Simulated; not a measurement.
Single-point calculation of C2H9AlS

- system: C2H9AlS (Al(SMe2)H3), multiplicity 2
- method: UKS SVWN5/aug-cc-pVDZ

The geometry comes from this level: r2SCAN-D4/def2-SVP.

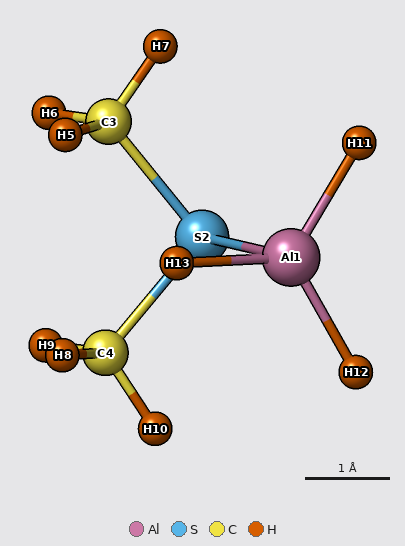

Figure 1. The structure as given in the input (ball-and-stick view, seen at a tilt; atoms are numbered from 1 in the order of the input). Sticks mark near contacts. Bond lengths as drawn: Al–H 1.60 to 1.61 Å, Al–S 2.47 Å, C–H 1.10 Å and C–S 1.81 Å.

## Input
```yaml
crystal:
  periodic: [false, false, false]
  atoms:
    - {symbol: Al, position_ang: [0.509478, 0.789668, -1.810710]}
    - {symbol: S, position_ang: [0.374412, 0.628322, 0.649135]}
    - {symbol: C, position_ang: [0.971272, -1.066747, 0.894919]}
    - {symbol: C, position_ang: [-1.411257, 0.389276, 0.859378]}
    - {symbol: H, position_ang: [0.490984, -1.744570, 0.173678]}
    - {symbol: H, position_ang: [0.772788, -1.382140, 1.929189]}
    - {symbol: H, position_ang: [2.055130, -1.048930, 0.716672]}
    - {symbol: H, position_ang: [-1.779712, -0.356972, 0.139880]}
    - {symbol: H, position_ang: [-1.623870, 0.082603, 1.893456]}
    - {symbol: H, position_ang: [-1.885661, 1.359391, 0.657753]}
    - {symbol: H, position_ang: [2.101068, 0.736145, -1.980562]}
    - {symbol: H, position_ang: [-0.263657, 2.177329, -2.014661]}
    - {symbol: H, position_ang: [-0.310973, -0.563396, -2.108126]}
basis:
  gaussian: {orbitals: aug-cc-pVDZ}
magnetization: {spin_polarized: true, initial_magnetization: 1}
hamiltonian: {xc: {name: SVWN5}}
scf: {lower_state_search: full}
```

Launched with:
```bash
dft run in.yaml --threads 4 --pin off --events-out ev --progress --plain --max-ram 3916MiB
```

## What the program printed
```
Error: a molecule whose nuclei and cores have a total charge of 50 cannot have a net charge of 0 together with 1 unpaired electrons
```

## What the run reported

| quantity | value |
| --- | --- |
| outcome | refused by the program |
| hardware | 4 threads of Arm Neoverse V1, 23 GiB of memory available, shared host |

## Diagnosis

A setting was made wrong on purpose: the charge and multiplicity don't fit the number of electrons. The program refused the input: “a molecule whose nuclei and cores have a total charge of 50 cannot have a net charge of 0 together with 1 unpaired electrons”

Time and hardware: the run behind this (13 atoms in its input) lasted 0.05 s of wall time on 4 threads of Arm Neoverse V1. The machine was shared with other jobs. The program was a development build.
